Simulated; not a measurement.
# B3C: candidate structures, part 3 of 4

Aim: relax 2 candidate structures of B3C by the same steps and rank them by energy.

DFT PBE, scalar-relativistic, plane waves, PAW. The steps go on from the part before.

**7. A loose first relaxation (candidate B)**

input.yaml reads:

```yaml
crystal:
  lattice:
    - [4.170668724, 0.0, 0.0]
    - [-2.085334362, 3.6119050657, 0.0]
    - [0.0, 0.0, 3.7677708777]
  atoms:
    - { symbol: B, position: [0.3115, 0.3115, 0.25] }
    - { symbol: B, position: [0.0, 0.3115, 0.75] }
    - { symbol: B, position: [0.6885, 0.0, 0.25] }
    - { symbol: B, position: [0.6885, 0.6885, 0.75] }
    - { symbol: B, position: [0.0, 0.6885, 0.25] }
    - { symbol: B, position: [0.3115, 0.0, 0.75] }
    - { symbol: C, position: [0.0, 0.0, 0.0] }
    - { symbol: C, position: [0.0, 0.0, 0.5] }
basis:
  ecutwfc: 420
kpoints:
  mp_grid: { grid: [6, 6, 4] }
hamiltonian:
  xc: pbe
scf:
  occupations: { method: gaussian, width: 0.1 }
  lower_state_search: "off"
output:
  forces: true
  stress: true
  eigenvalues: true
relax:
  adjacent_minimum: "off"
  f_tol: 0.04
  max_steps: 70
  cell: { stress_tol: 0.4 }
```

The run is started by

```bash
> dft run input.yaml --threads 1 --pin off --max-ram 2560MiB --backend cpu --events-out ev --progress --plain --runs-dir out
```

What it wrote:

```text
Warning: RAYON_NUM_THREADS=1 ignored (pool sized by the plan → 1); use --threads N
Engine: dft, aarch64-unknown-linux-gnu
Pseudopotentials: kind: paw
Pseudopotential: B, paw, valence charge 3, recommended cutoff 420 eV (normal), B.paw
Pseudopotential: C, paw, valence charge 4, recommended cutoff 420 eV (normal), C.paw
Functional definition: PBE
  parameter kappa = 0.804
  parameter beta = 0.06672455060314922
  exchange = pbe_x(kappa = kappa, mu = beta*pi^2/3)
  correlation = pbe_c(beta = beta)
Crystal: 8 atoms, lattice volume = 56.758 Å³
Basis set: ecut = 420 eV, 1135 PW (Γ), exchange–correlation on 60×60×54 points (8 copies of the dense FFT grid, shifted against one another)
Bands: 21, of which v1, the nominal top of the filled ones, is band 13 counted from 1 (12 counted from 0)
Symmetry: 24 space group operations
Space group: P63/mcm (ITA 193), of the structure as read, at distance tolerance 3.8e-5 Å
k-points: 21 of 144
Non-local potential: B, projectors of the file, l = 0: 2, l = 1: 2, l = 2: 1
Non-local potential: C, projectors of the file, l = 0: 2, l = 1: 2, l = 2: 1
PAW form: soft (Blöchl's): semilocal exchange-correlation on the pseudo side does not see the compensation charge
PAW one-centre angular grid: B, 110 points (default); XC on 64 Gauss nodes
PAW one-centre angular grid: C, 110 points (default); XC on 64 Gauss nodes
Initial density: superposition of atomic densities (neutral atoms: chi_scale 0, normalization atom), corrected by the library's trained network
Initial wavefunctions: pseudopotential atomic-orbital guess
Functional: x = pbe(κ = 0.804, μ = 0.2195149727645171), c = pbe(β = 0.06672455060314922)
SCF iter   1: F=—  HF=-1418.667196 eV  |F-HF|=—  |Δ(HF+E_count)|=         —  Δρ=8.33e-3  dr2=2.20e-2  ethr=1.77e-3  ⟨swp⟩=5.1  Hψ=2124  notcnv=0  defer=7
preconditioner: auto → none  [insulator: Δε(μ)=0.100 eV  Ē_g=11.481 eV  σ=0.100 eV  W_gap=0.51  n_scr=8 (ndim 8)  ℏωp=25.1 eV  f_vac=0.000  D(μ)=2.57/eV (n_scr^D=20)  ε∞_Penn≈5.8]
SCF iter   2: F=—  HF=-1418.669509 eV  |F-HF|=—  |Δ(HF+E_count)|=   2.31e-3  Δρ=3.87e-3  dr2=4.36e-3  ethr=8.47e-5  ⟨swp⟩=1.0  Hψ=619  notcnv=0  defer=8
SCF iter   3: F=—  HF=-1418.670887 eV  |F-HF|=—  |Δ(HF+E_count)|=   1.38e-3  Δρ=5.78e-4  dr2=2.05e-4  ethr=1.68e-5  ⟨swp⟩=1.2  Hψ=438  notcnv=0  defer=8
SCF iter   4: F=—  HF=-1418.670871 eV  |F-HF|=—  |Δ(HF+E_count)|=   1.57e-5  Δρ=9.78e-5  dr2=3.32e-6  ethr=7.87e-7  ⟨swp⟩=2.0  Hψ=628  notcnv=0  defer=8
SCF iter   5: F=—  HF=-1418.670872 eV  |F-HF|=—  |Δ(HF+E_count)|=   2.22e-7  Δρ=2.25e-5  dr2=1.25e-7  ethr=1.28e-8  ⟨swp⟩=2.1  Hψ=641  notcnv=0  defer=8
SCF iter   6: F=-1418.670872 eV  HF=-1418.670872 eV  |F-HF|=2.34e-11  |Δ(HF+E_count)|=   7.76e-8  Δρ=3.22e-6  dr2=2.96e-9  ethr=3.85e-10  ⟨swp⟩=7.5  Hψ=1725  notcnv=0
SCF 1 converged in 6 iterations: F = -1418.670872 eV  dr2 = 2.96e-9
relax step   1: F+E_penalty+E_count = -1418.67087169 eV  Δ(F+E_penalty+E_count) = +0.000e0 eV  max|allowed force component| = 4.456e0 eV/Å  Δτ_max = 0.0000 Å  P = +25.630 GPa  Ω = 56.758 Å³  (6 SCF iters, dr2 threshold 1.00e-7 eV, accepted)
Crystal: 8 atoms, lattice volume = 52.515 Å³
Basis set: ecut = 420 eV, 1057 PW (Γ), exchange–correlation on 60×60×54 points (8 copies of the dense FFT grid, shifted against one another)
Initial density: handed on by an earlier stage of this run
Initial wavefunctions: those handed on with the density
iter 1 solved again at ethr=6.06e-4 eV; its pass at ethr=3.10e-3 eV (dr2=1.57e-1 eV) is discarded
SCF iter   1: F=—  HF=-1420.984616 eV  |F-HF|=—  |Δ(HF+E_count)|=         —  Δρ=1.79e-2  dr2=1.62e-1  ethr=6.06e-4  ⟨swp⟩=1.1  Hψ=2870  notcnv=0
preconditioner: auto → none  [insulator: Δε(μ)=0.147 eV  Ē_g=11.551 eV  σ=0.100 eV  W_gap=0.66  n_scr=8 (ndim 8)  ℏωp=26.1 eV  f_vac=0.000  D(μ)=1.93/eV (n_scr^D=20)  ε∞_Penn≈6.1]
SCF iter   2: F=—  HF=-1420.951832 eV  |F-HF|=—  |Δ(HF+E_count)|=   3.28e-2  Δρ=6.45e-3  dr2=8.94e-3  ethr=6.06e-4  ⟨swp⟩=2.3  Hψ=822  notcnv=0
SCF iter   3: F=—  HF=-1420.952903 eV  |F-HF|=—  |Δ(HF+E_count)|=   1.07e-3  Δρ=2.62e-3  dr2=1.34e-3  ethr=3.44e-5  ⟨swp⟩=1.0  Hψ=553  notcnv=0
SCF iter   4: F=—  HF=-1420.953275 eV  |F-HF|=—  |Δ(HF+E_count)|=   3.72e-4  Δρ=1.67e-4  dr2=5.16e-6  ethr=5.16e-6  ⟨swp⟩=1.3  Hψ=472  notcnv=0
SCF iter   5: F=—  HF=-1420.953287 eV  |F-HF|=—  |Δ(HF+E_count)|=   1.25e-5  Δρ=2.42e-5  dr2=1.67e-7  ethr=1.98e-8  ⟨swp⟩=2.1  Hψ=641  notcnv=0
SCF iter   6: F=-1420.953287 eV  HF=-1420.953287 eV  |F-HF|=1.02e-10  |Δ(HF+E_count)|=   3.13e-9  Δρ=1.25e-6  dr2=5.07e-10  ethr=6.43e-10  ⟨swp⟩=4.2  Hψ=1782  notcnv=0
SCF 2 converged in 6 iterations: F = -1420.953287 eV  dr2 = 5.07e-10
relax step   2: F+E_penalty+E_count = -1420.95328746 eV  Δ(F+E_penalty+E_count) = -2.282e0 eV  max|allowed force component| = 3.004e0 eV/Å  Δτ_max = 0.1094 Å  P = +22.088 GPa  Ω = 52.515 Å³  energy of the carried Pulay correction = +1.314e-2 eV  (6 SCF iters, dr2 threshold 8.00e-7 eV, accepted)
Crystal: 8 atoms, lattice volume = 50.536 Å³
Basis set: ecut = 420 eV, 985 PW (Γ), exchange–correlation on 60×60×54 points (8 copies of the dense FFT grid, shifted against one another)
iter 1 solved again at ethr=1.89e-3 eV; its pass at ethr=3.10e-3 eV (dr2=4.91e-1 eV) is discarded
SCF iter   1: F=—  HF=-1422.169428 eV  |F-HF|=—  |Δ(HF+E_count)|=         —  Δρ=3.16e-2  dr2=4.96e-1  ethr=1.89e-3  ⟨swp⟩=1.1  Hψ=2988  notcnv=0
preconditioner: auto → none  [metal: Δε(μ)=0.063 eV  Ē_g=11.254 eV  σ=0.100 eV  W_gap=0.34  n_scr=8 (ndim 8)  ℏωp=26.6 eV  f_vac=0.000  D(μ)=2.07/eV (n_scr^D=20)]
SCF iter   2: F=—  HF=-1422.048684 eV  |F-HF|=—  |Δ(HF+E_count)|=   1.21e-1  Δρ=9.43e-3  dr2=2.28e-2  ethr=1.89e-3  ⟨swp⟩=2.4  Hψ=816  notcnv=0
SCF iter   3: F=—  HF=-1422.048254 eV  |F-HF|=—  |Δ(HF+E_count)|=   4.30e-4  Δρ=2.68e-3  dr2=1.32e-3  ethr=8.76e-5  ⟨swp⟩=1.7  Hψ=670  notcnv=0  defer=1
SCF iter   4: F=—  HF=-1422.048614 eV  |F-HF|=—  |Δ(HF+E_count)|=   3.60e-4  Δρ=2.52e-4  dr2=1.34e-5  ethr=5.09e-6  ⟨swp⟩=1.8  Hψ=578  notcnv=0  defer=1
SCF iter   5: F=—  HF=-1422.048618 eV  |F-HF|=—  |Δ(HF+E_count)|=   3.95e-6  Δρ=3.63e-5  dr2=2.39e-7  ethr=5.16e-8  ⟨swp⟩=2.5  Hψ=673  notcnv=0  defer=1
SCF iter   6: F=-1422.048618 eV  HF=-1422.048618 eV  |F-HF|=2.68e-11  |Δ(HF+E_count)|=   8.63e-8  Δρ=1.15e-6  dr2=3.08e-10  ethr=9.18e-10  ⟨swp⟩=5.2  Hψ=1883  notcnv=0
SCF 3 converged in 6 iterations: F = -1422.048618 eV  dr2 = 3.08e-10
relax step   3: F+E_penalty+E_count = -1422.04861849 eV  Δ(F+E_penalty+E_count) = -1.095e0 eV  max|allowed force component| = 2.223e-1 eV/Å  Δτ_max = 0.1418 Å  P = +14.286 GPa  Ω = 50.536 Å³  energy of the carried Pulay correction = +1.962e-2 eV  (6 SCF iters, dr2 threshold 8.00e-7 eV, accepted)
[... 10 lines left out ...]
relax step   4: F+E_penalty+E_count = -1422.10942758 eV  Δ(F+E_penalty+E_count) = -6.081e-2 eV  max|allowed force component| = 1.785e-1 eV/Å  Δτ_max = 0.0058 Å  P = -7.996 GPa  Ω = 55.698 Å³  energy of the carried Pulay correction = +3.190e-3 eV  (5 SCF iters, dr2 threshold 8.00e-7 eV, accepted)
[... 9 lines left out ...]
relax step   5: F+E_penalty+E_count = -1422.16984157 eV  Δ(F+E_penalty+E_count) = -6.041e-2 eV  max|allowed force component| = 1.262e-2 eV/Å  Δτ_max = 0.0003 Å  P = -0.829 GPa  Ω = 53.771 Å³  energy of the carried Pulay correction = +9.145e-3 eV  (5 SCF iters, dr2 threshold 8.00e-7 eV, accepted)
[... 13 lines left out ...]
relax step   6: F+E_penalty+E_count = -1422.17092068 eV  Δ(F+E_penalty+E_count) = -1.079e-3 eV  max|allowed force component| = 2.373e-2 eV/Å  Δτ_max = 0.0007 Å  P = -0.388 GPa  Ω = 53.634 Å³  energy of the carried Pulay correction = +9.575e-3 eV  (6 SCF iters, dr2 threshold 8.00e-7 eV, accepted)
[... 13 lines left out ...]
relax step   7: F+E_penalty+E_count = -1422.17141313 eV  Δ(F+E_penalty+E_count) = -4.925e-4 eV  max|allowed force component| = 2.286e-2 eV/Å  Δτ_max = 0.0000 Å  P = -0.504 GPa  Ω = 53.634 Å³  stress off target by 6.93e-1 GPa  SCF on the basis re-selected at this cell (its energy is not comparable with the rows above)  (6 SCF iters)
[... 14 lines left out ...]
relax step   8: F+E_penalty+E_count = -1422.17203410 eV  Δ(F+E_penalty+E_count) = -6.210e-4 eV  max|allowed force component| = 1.108e-2 eV/Å  Δτ_max = 0.0009 Å  P = +0.062 GPa  Ω = 53.530 Å³  energy of the carried Pulay correction = +3.134e-4 eV  (6 SCF iters, dr2 threshold 8.00e-7 eV, accepted)
iter 1 solved again at ethr=1.44e-8 eV; its pass at ethr=3.10e-3 eV (dr2=3.75e-6 eV) is discarded
SCF iter   1: F=—  HF=-1422.171711 eV  |F-HF|=—  |Δ(HF+E_count)|=         —  Δρ=1.31e-5  dr2=1.14e-8  ethr=1.44e-8  ⟨swp⟩=3.4  Hψ=3148  notcnv=0
preconditioner: auto → none  [insulator: Δε(μ)=0.117 eV  Ē_g=10.854 eV  σ=0.100 eV  W_gap=0.55  n_scr=8 (ndim 8)  ℏωp=25.9 eV  f_vac=0.000  D(μ)=1.61/eV (n_scr^D=8)  ε∞_Penn≈6.7]
iter 2 did not close the SCF: its close was put off for the readings that it lacked (scf_convergence_deferred on its scf_iter line)
SCF iter   2: F=-1422.171725 eV  HF=-1422.171725 eV  |F-HF|=1.04e-8  |Δ(HF+E_count)|=   1.39e-5  Δρ=6.59e-6  dr2=2.55e-9  ethr=4.39e-11  ⟨swp⟩=2.4  Hψ=719  notcnv=0
iter 3 did not close the SCF: its close was put off for the readings that it lacked (scf_convergence_deferred on its scf_iter line)
SCF iter   3: F=-1422.171725 eV  HF=-1422.171725 eV  |F-HF|=2.96e-11  |Δ(HF+E_count)|=   1.07e-8  Δρ=4.56e-7  dr2=3.22e-11  ethr=9.79e-12  ⟨swp⟩=2.4  Hψ=695  notcnv=0
iter 4 did not close the SCF: its close was put off for the readings that it lacked (scf_convergence_deferred on its scf_iter line)
SCF iter   4: F=-1422.171725 eV  HF=-1422.171725 eV  |F-HF|=2.27e-13  |Δ(HF+E_count)|=  3.93e-11  Δρ=8.72e-8  dr2=1.71e-12  ethr=1.00e-12  ⟨swp⟩=1.0  Hψ=441  notcnv=0
iter 5 did not close the SCF: its close was put off for the readings that it lacked (scf_convergence_deferred on its scf_iter line)
SCF iter   5: F=-1422.171725 eV  HF=-1422.171725 eV  |F-HF|=0.00e0  |Δ(HF+E_count)|=  2.27e-13  Δρ=2.78e-8  dr2=4.93e-13  ethr=1.00e-12  ⟨swp⟩=1.0  Hψ=441  notcnv=0
SCF iter   6: F=-1422.171725 eV  HF=-1422.171725 eV  |F-HF|=0.00e0  |Δ(HF+E_count)|=  4.55e-13  Δρ=2.92e-9  dr2=6.92e-15  ethr=1.00e-12  ⟨swp⟩=1.1  Hψ=985  notcnv=0
SCF 9 converged in 6 iterations: F = -1422.171725 eV  dr2 = 6.92e-15
relax step   9: F+E_penalty+E_count = -1422.17172482 eV  Δ(F+E_penalty+E_count) = +3.093e-4 eV  max|allowed force component| = 1.120e-2 eV/Å  Δτ_max = 0.0000 Å  P = +0.056 GPa  Ω = 53.530 Å³  stress off target by 8.57e-2 GPa  SCF on the basis re-selected at this cell (its energy is not comparable with the rows above)  (6 SCF iters)
basis re-selected at this cell: Δ(F+E_penalty+E_count) = +3.093e-4 eV, ΔP = -0.006 GPa vs the last step (what re-selecting the basis moved, of the pressure what is left beyond the Pulay correction that the steps carried, after the strain that the cell walked since its last selection, with what the two solves' SCF thresholds leave and, on support functions, any second-order correction that the steps lacked; it is no measure of the basis error at this ecutwfc). This SCF's stress stands 8.57e-2 GPa from its target on what of the cell is left free (relax.cell.stress_tol is 4.00e-1 GPa) and its largest allowed force component is 1.12e-2 eV/Å (relax.f_tol is 4.00e-2 eV/Å): within both
SCF converged after 6 iterations
Free energy (F): -1422.171725 eV
Harris-Foulkes:  -1422.171725 eV  (|F-HF|=0.00e0)
Internal energy: -1422.163690 eV  (E = F + TS)
E sigma→0 (E₀):  -1422.167707 eV
Entropy (-TS):   -0.008035 eV (-1.004 meV/atom)
Fermi energy:    12.340365 eV
--- Per-component energies (eV) ---
  E_band       = 112.301313
  E_kinetic    = 447.406910
  E_local      = -209.986155  (includes V_loc(G=0)·N_el)
  E_nonlocal   = 130.073464
  E_hartree    = 57.336064
  E_xc         = -284.959683
  E_vxc        = -343.321620  (∫ρ·V_xc dr)
  E_paw        = -667.375415  (= ΣΔE_a)
  E_vpaw       = -26.543416  (= ΣTr[D̂ρ^β])
  E_aug_tail   = 0.000001  (compensation charges beyond the density's cutoff)
  E_ewald      = -894.658877
  E_smearing   = -0.008035  (= −TS)
  E_closure    = 0.000000  (closes the sum)
  Σ components = -1422.171725   (vs F -1422.171725, Δ=0.00e0)
--- Forces (eV/Å), atoms counted from 1 ---
  atom   1  B      0.00560022     0.00969986    -0.00000000
  atom   2  B     -0.00560022     0.00969986    -0.00000000
  atom   3  B     -0.01120044     0.00000000     0.00000000
  atom   4  B     -0.00560022    -0.00969986     0.00000000
  atom   5  B      0.00560022    -0.00969986     0.00000000
  atom   6  B      0.01120044    -0.00000000     0.00000000
  atom   7  C      0.00000000     0.00000000     0.00000000
  atom   8  C      0.00000000     0.00000000     0.00000000
  max |Σ_I F_I| component: 5.49e-17 eV/Å
--- Stress (GPa, compression-positive) ---
        0.085716      -0.000000      -0.000000
       -0.000000       0.085716      -0.000000
       -0.000000      -0.000000      -0.003517
  P = ⅓ Tr σ = 0.0560 GPa (0.560 kbar)
--- Band table (eV; the first three rows and the last of 21) ---
  k-point 0: bands = ["-7.3079", "-0.1849", "0.0298", "2.2350", "2.2350", "2.8712", "6.3790", "7.4750", "7.4750", "8.1266", "8.1266", "8.6526", "11.3644", "11.9947", "12.1401", "12.1401", "12.8738", "12.8738", "14.9561", "14.9561", "15.7943"]
  k-point 1: bands = ["-6.8503", "-3.2111", "2.6901", "2.6901", "3.2996", "3.7338", "6.0639", "6.0639", "6.8608", "7.0131", "8.3141", "8.3141", "10.1793", "11.2165", "11.2165", "13.3278", "14.2938", "14.2938", "14.4888", "16.7170", "16.7170"]
  k-point 2: bands = ["-5.4804", "-5.4804", "4.0251", "4.0251", "4.0251", "4.0251", "4.5052", "4.5052", "8.2398", "8.2398", "8.7784", "8.7784", "9.4203", "9.4203", "9.4203", "9.4203", "17.1415", "17.1415", "17.1415", "17.1415", "18.5199"]
  k-point 20: bands = ["-4.3753", "-4.3753", "0.5493", "0.5493", "0.5493", "0.5493", "8.6768", "8.6768", "8.6768", "8.6768", "9.0780", "9.0780", "11.8305", "11.8305", "15.2368", "15.2368", "15.2368", "15.2368", "17.1909", "17.1909", "17.1909"]
--- Relaxed structure (7 steps of the walk, 7 accepted, 2 SCFs on fresh bases) ---
  F+E_penalty+E_count = -1422.17172482 eV   max|allowed force component| = 1.120e-2 eV/Å   (the final SCF, on the basis selected at the relaxed cell)
  cell:  # Å, volume = 53.5295 Å³
    - [3.90702875121865, -1.9594850523669462e-35, 0.0]
    - [-1.953514375609325, 3.3835861518715427, 0.0]
    - [0.0, 0.0, 4.04920160148243]
  atoms:
    - { symbol: B, position: [0.3703668194245692, 0.37036681942456917, 0.25] }
    - { symbol: B, position: [-2.7755575615628914e-17, 0.3703668194245692, 0.75] }
    - { symbol: B, position: [0.6296331805754307, 9.380456372364824e-22, 0.25] }
    - { symbol: B, position: [0.6296331805754307, 0.6296331805754306, 0.75] }
    - { symbol: B, position: [5.551115123125783e-17, 0.6296331805754308, 0.25] }
    - { symbol: B, position: [0.3703668194245693, 9.380456372364826e-22, 0.75] }
    - { symbol: C, position: [1.6902014344710066e-18, 9.38045637236482e-22, 6.366192329248348e-35] }
    - { symbol: C, position: [1.6902014344710066e-18, 9.380456372364813e-22, 0.5] }
```

Wall time 14 s (1 thread of Arm Neoverse V2, shared host); peak memory 0.31 GiB.

Relaxation path:

| step | energy from step 1 (eV/cell) | largest force component (eV/Å) | pressure (GPa) | volume (Å³) |
| --- | --- | --- | --- | --- |
| 1 | 0.0000 | 4.4559 | 25.63 | 56.76 |
| 2 | -2.2824 | 3.0038 | 22.09 | 52.52 |
| 3 | -3.3777 | 0.2223 | 14.29 | 50.54 |
| 4 | -3.4386 | 0.1785 | -8.00 | 55.70 |
| 5 | -3.4990 | 0.0126 | -0.83 | 53.77 |
| 6 | -3.5000 | 0.0237 | -0.39 | 53.63 |
| 7 | -3.5005 | 0.0229 | -0.50 | 53.63 |
| 8 | -3.5012 | 0.0111 | 0.06 | 53.53 |
| 9 | -3.5009 | 0.0112 | 0.06 | 53.53 |

Step 1 is the start. Steps 7, 9 each repeat the geometry before them on a plane-wave basis chosen anew, so the energy can jump there without any move.

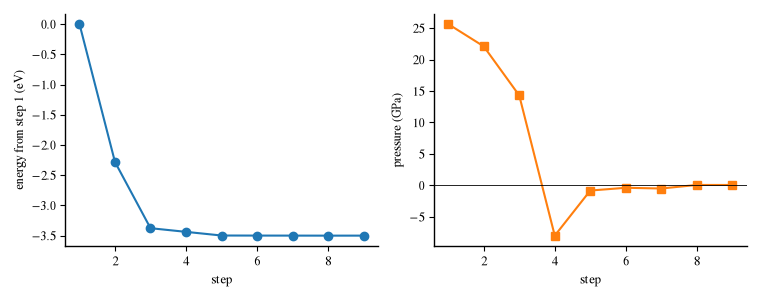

Energy and pressure along the relaxation.

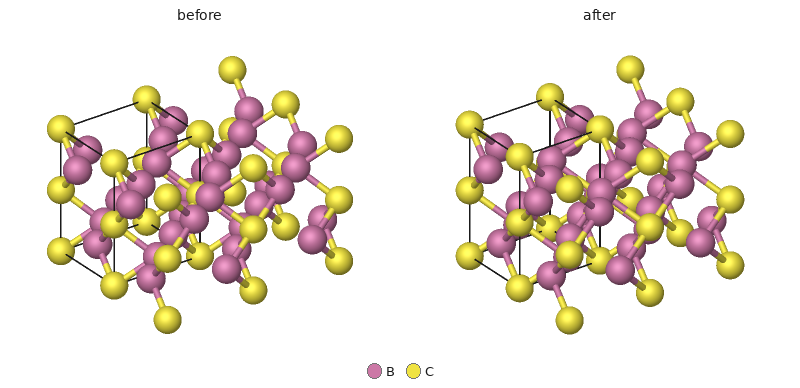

The structure before (left) and after (right) the relaxation, drawn at the same scale.

|  | before | after | change |
| --- | --- | --- | --- |
| a (Å) | 4.171 | 3.907 | -6.3 % |
| b (Å) | 4.171 | 3.907 | -6.3 % |
| c (Å) | 3.768 | 4.049 | +7.5 % |
| volume (Å³/atom) | 7.09 | 6.69 | -5.7 % |
| shortest distance (Å) | 1.605 | 1.766 | +10.0 % |
| space group (0.01 Å) | P6_3/mcm | P6_3/mcm | same |

The run keeps the 24 symmetry operations of the start, so it could not have lowered the symmetry.

(Part 3 of 4 ends here.)
